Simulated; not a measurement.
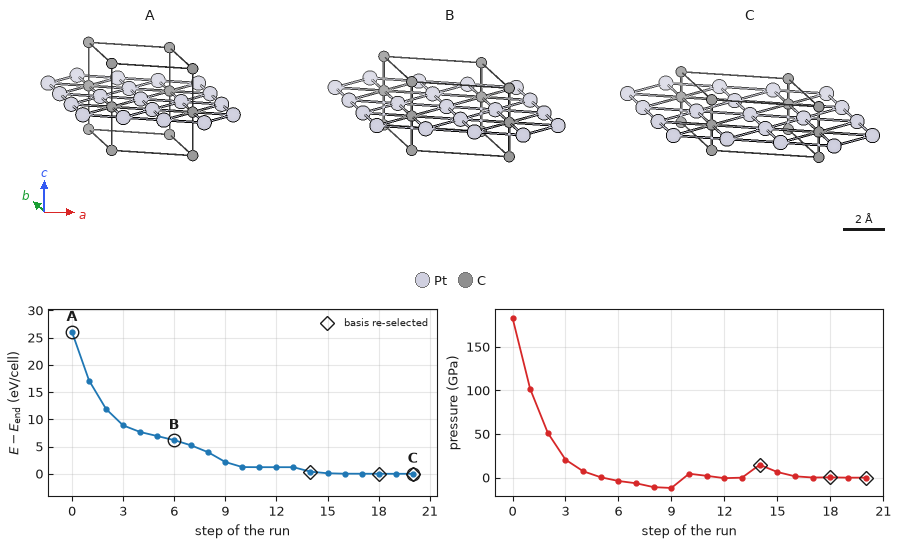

Frames of a relaxation of crystalline Pt₃C₂ (a generated structure, set up in P6/mmm) (coarse preliminary run), marked on the history of the run. The picture is a ball-and-stick view of the cell of the calculation, seen slightly off an axis.

These are results of DFT PBE, scalar-relativistic, plane waves, PAW, not measurements.

Input file:
```yaml
crystal:
  lattice:
    - [4.15085935, 0.0, 0.0]
    - [-2.07542968, 3.59474965, 0.0]
    - [0.0, 0.0, 4.48091955]
  atoms:
    - { symbol: Pt, position: [0.5, 0.0, 0.5] }
    - { symbol: Pt, position: [0.0, 0.5, 0.5] }
    - { symbol: Pt, position: [0.5, 0.5, 0.5] }
    - { symbol: C, position: [0.0, 0.0, 0.0] }
    - { symbol: C, position: [0.0, 0.0, 0.5] }
basis:
  ecutwfc: 420
kpoints:
  mp_grid: { grid: [6, 6, 4] }
hamiltonian:
  xc: pbe
scf:
  occupations: { method: gaussian, width: 0.1 }
  lower_state_search: "off"
output:
  forces: true
  stress: true
  eigenvalues: true
relax:
  adjacent_minimum: "off"
  f_tol: 0.04
  max_steps: 70
  cell: { stress_tol: 0.4 }
```

Command:
```bash
dft run input.yaml --threads 1 --pin off --max-ram 2560MiB --backend cpu --events-out ev --progress --plain --runs-dir out
```

### What happens along the run?

After 17 accepted moves (20 points after the start) the energy has fallen by 26.039 eV per cell of the calculation. All forces vanish by symmetry, so only the cell relaxes. Pressure: 183.29 GPa at the start and 0.01 GPa at the end. At 3 points the geometry stayed and the basis and grid were re-selected for the new cell (energy shift of 0.826 eV per cell of the calculation at most each time). The atoms keep their places relative to the cell (all moves are under 0.005 Å). The volume changes by +1.9 %, with a = b 4.151 → 5.492 Å (+32.3 %), c 4.481 → 2.610 Å (−41.8 %). Among the contacts that change: Pt1–Pt1 4.481 → 2.610 Å, C4–C5 2.240 → 1.305 Å, Pt1–Pt2 2.075 → 2.746 Å, Pt1–C5 2.075 → 2.746 Å. New near contacts form: C4–C5 (2.24 → 1.30 Å). The space group stays P6/mmm (No. 191). Cost: 49 s on 1 thread of Arm Neoverse V2 (shared host), peak memory 0.35 GiB. Energy changes below include the shifts from bases selected anew. From step 0 to 6: volume +14.4 %, energy −19.859 eV per cell of the calculation. From step 6 to 20: volume −10.9 %, energy −6.180 eV per cell of the calculation.

| step | E − E(0), meV/atom | pressure, GPa | volume, Å³/atom | note |
| --- | --- | --- | --- | --- |
| 0 | 0.00 | 183.29 | 13.372 |  |
| 1 | -1780.70 | 101.71 | 14.681 |  |
| 2 | -2828.34 | 51.28 | 15.836 |  |
| 3 | -3429.23 | 20.68 | 16.414 |  |
| 4 | -3672.56 | 7.35 | 16.362 |  |
| 5 | -3820.84 | 0.43 | 15.941 |  |
| 6 | -3971.84 | -3.81 | 15.295 |  |
| 7 | -4164.66 | -6.45 | 14.627 |  |
| 8 | -4418.71 | -10.89 | 13.938 |  |
| 9 | -4775.33 | -11.82 | 13.238 |  |
| 10 | -4961.16 | 4.52 | 12.400 |  |
| 11 | -4965.14 | 2.09 | 12.475 |  |
| 12 | -4965.37 | -0.58 | 12.565 |  |
| 13 | -4965.46 | -0.01 | 12.545 |  |
| 14 | -5130.66 | 14.77 | 12.545 | same geometry, new basis |
| 15 | -5188.13 | 6.47 | 13.061 |  |
| 16 | -5204.72 | 1.55 | 13.478 |  |
| 17 | -5205.46 | 0.17 | 13.602 |  |
| 18 | -5207.76 | 0.34 | 13.602 | same geometry, new basis |
| 19 | -5207.76 | 0.00 | 13.632 |  |
| 20 | -5207.81 | 0.01 | 13.632 | same geometry, new basis |
